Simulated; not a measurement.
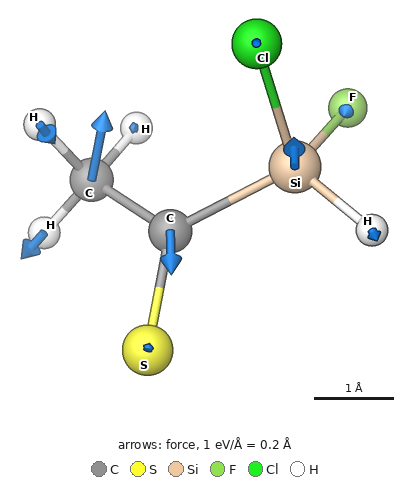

Starting geometry of C2H4ClFSSi with the computed forces as blue arrows. A ball-and-stick model, seen at a tilt.

The run prepares the start of a later molecular dynamics calculation, from a guessed geometry.

Level of theory: RKS PBE0-D4/STO-3G. Settings: no spin polarisation; force threshold 0.02 eV/Å; at most 40 steps.

Question: Is this structure relaxed? If not, where do the atoms go?

Answer: It isn't relaxed: the largest force vector, on a C atom, is 5.02 eV/Å. The final displacements have little in common with the starting forces (cosine between the two patterns 0.12). After 12 accepted moves (13 points after the start) the energy has fallen by 39.7 kJ/mol. The largest force component goes from 3.6 to 0.014 eV/Å. The line search rejected the trial step at point 7 of the run, counted from 0. The atom that moves furthest after the best rigid fit is the S atom (0.42 Å). By element the largest moves are S 0.42 Å, H 0.41 Å, Cl 0.29 Å, C 0.15 Å, F 0.14 Å, Si 0.05 Å. Among the contacts that change: C–H 1.166 → 1.102 Å, C–H 1.043 → 1.098 Å, C–C 1.499 → 1.536 Å, F–Si 1.666 → 1.630 Å. Among the angles between lasting bonds that change: C–C–Si 123.9° → 113.8°, S–C–Si 116.3° → 122.5°, C–Si–H 118.2° → 112.2°. Among other motions, groups turn about C–C by about 25°.

Limits of the set-up: STO-3G is a minimal basis, so the numbers are rough.

The PBE0-D4/STO-3G relaxation behind this (10 atoms in its input) took 54 s on one thread of Intel Xeon 6975P-C (Granite Rapids). Command: `dft run input.yaml --threads 1 --pin off --max-ram 2048MiB --backend cpu --events-out ev --progress --plain --runs-dir out`. The host was shared, so the time is rough. The program was a development build.
